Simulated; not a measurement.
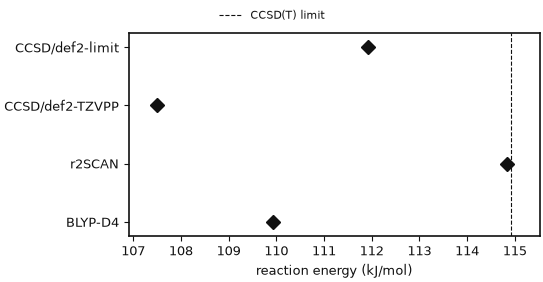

Electronic reaction energy of BSiH₃BrF (B[SiH](F)Br) + BH₃ (B) → B₂SiH₅F (B[SiH](B)F) + HBr (Br) (SMILES in brackets) at several levels (functionals in def2-TZVPP unless a basis is named), isolated molecules at PBE0-D4 triple-zeta geometries, minima by their frequencies, no zero-point or thermal terms. The line is frozen-core CCSD(T) at the basis limit (MP2 extrapolated from triple and quadruple zeta, plus CCSD(T) less MP2 in a smaller set). No dispersion term is added to r2SCAN. The distance of CCSD/def2-TZVPP to the limit includes basis error. The limit lies 4.4 kJ/mol from CCSD(T)/def2-TZVPP, so the line itself is uncertain by a part of that.

> What range do the values span, the line included?

From 107.5 kJ/mol (CCSD/def2-TZVPP) to 114.9 kJ/mol (CCSD(T) limit).

> Give the values.

```
          level  kJ/mol  less CCSD(T) limit
CCSD/def2-limit   111.9                −3.0
CCSD/def2-TZVPP   107.5                −7.4
         r2SCAN   114.8                −0.1
        BLYP-D4   109.9                −5.0
  CCSD(T) limit   114.9                 0.0
```

Note: no scalar relativity up to krypton; outer-core shells are correlated without core-valence functions, which makes the correlated values less sure.
